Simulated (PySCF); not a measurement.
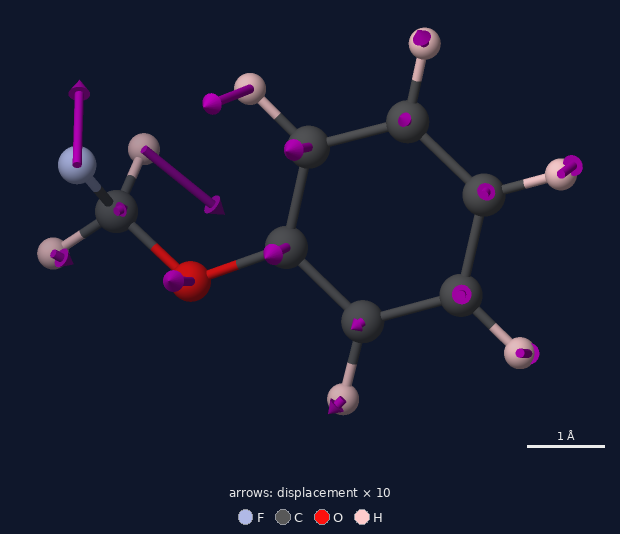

This is a relaxation of C7H7FO. The starting structure is drawn; purple arrows show the displacements, magnified 10 times. The two geometries are superimposed by the best rigid fit.

The picture is a ball-and-stick view, seen from a free direction.

The start comes from GFN2-xTB.

The calculation used PBE0-D3(BJ)/def2-SVP geometry optimisation, gas phase in PySCF. 

Question: Describe the change and its energy.

Answer: After 7 geometry steps the energy has fallen by 4.87 kJ/mol. The largest force component goes from 0.72 to 0.014 eV/Å. An H atom moves most after the best rigid fit: 0.15 Å. Largest moves by element: H 0.15 Å, F 0.15 Å, O 0.11 Å, C 0.07 Å. Among the contacts that change: C–O 1.384 → 1.366 Å, C–H 1.079 → 1.090 Å, C–C 1.382 → 1.392 Å, C–F 1.376 → 1.367 Å. Among the angles between lasting bonds that change: O–C–H 113.4° → 111.3°. The run took roughly 80 core-seconds on a shared host.
